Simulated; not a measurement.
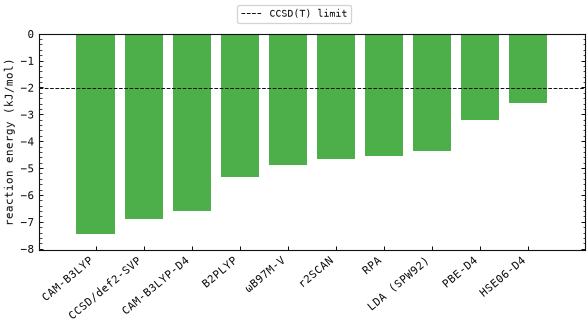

Electronic reaction energy of Si₂NH₆Br ([SiH3]N[SiH2]Br) + HCl (Cl) → Si₂NH₆Cl ([SiH3]N[SiH2]Cl) + HBr (Br) (SMILES in brackets) at several levels (functionals in def2-TZVPP unless a basis is named), isolated molecules at PBE0-D4 triple-zeta geometries, minima by their frequencies, no zero-point or thermal terms. The line is frozen-core CCSD(T) at the basis limit (MP2 extrapolated from triple and quadruple zeta, plus CCSD(T) less MP2 in a smaller set). B2PLYP and RPA hold a correlation term that converges slowly with the basis, so part of the distance to the limit is basis error. No dispersion term is added to CAM-B3LYP, B2PLYP and r2SCAN. The distance of CCSD/def2-SVP to the limit includes basis error.

Q: What do zero-point energy and temperature add?

A: Zero-point change −0.7 kJ/mol; at 298.15 K and 1 bar the CCSD(T) limit plus thermal terms gives an enthalpy of reaction of −3.2 and a free energy of −2.9 kJ/mol (harmonic PBE0-D4 modes, ideal gas).

Q: Give the values.

A:
```
        level  kJ/mol  less CCSD(T) limit
    CAM-B3LYP    −7.5                −5.5
CCSD/def2-SVP    −6.9                −4.9
 CAM-B3LYP-D4    −6.6                −4.6
       B2PLYP    −5.3                −3.3
      ωB97M-V    −4.9                −2.9
       r2SCAN    −4.7                −2.6
          RPA    −4.5                −2.5
  LDA (SPW92)    −4.4                −2.4
       PBE-D4    −3.2                −1.2
     HSE06-D4    −2.6                −0.6
CCSD(T) limit    −2.0                 0.0
```

Known limits of this run: no scalar relativity up to krypton; outer-core shells are correlated without core-valence functions, which makes the correlated values less sure; one conformer of each flexible molecule.
